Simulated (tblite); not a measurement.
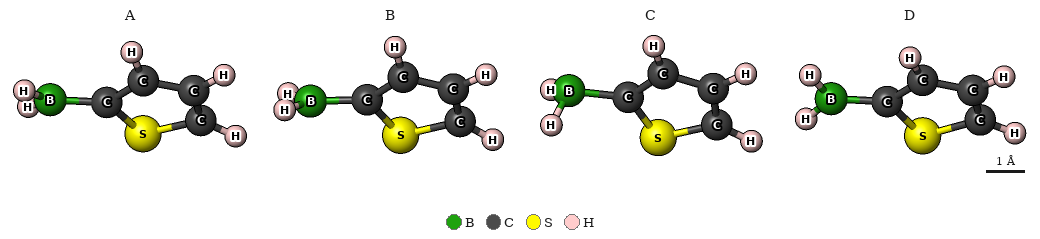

4 geometries from one relaxation of C$_{4}$H$_{5}$BS (charge −1, multiplicity 2), in shuffled order. A ball-and-stick model, seen from a free direction.

Computed with tblite, GFN2-xTB geometry optimisation, gas phase. 

Put them in the order of the run, from the start to the converged end.

C, B, A, D. They are steps 0, 10, 16, 46, at +146.1 kJ/mol, +51.8 kJ/mol, +18.4 kJ/mol relative to the last. After 46 geometry steps the energy has fallen by 146.1 kJ/mol. The largest move after the best rigid fit is that of an H atom, 1.32 Å. Largest moves by element: H 1.32 Å, S 0.28 Å, B 0.26 Å, C 0.18 Å. Near-neighbour distances that change, for instance: C–S 1.676 → 1.800 Å, B–C 1.584 → 1.481 Å, C–S 1.679 → 1.750 Å, C–C 1.384 → 1.412 Å. Bond angles that change, for instance: C–B–H 109.3° → 122.4°, C–B–H 109.5° → 119.4°, H–B–H 109.3° → 118.2°. The run took 0.24 s on 1 thread of Arm Neoverse V1, with other jobs on the host.
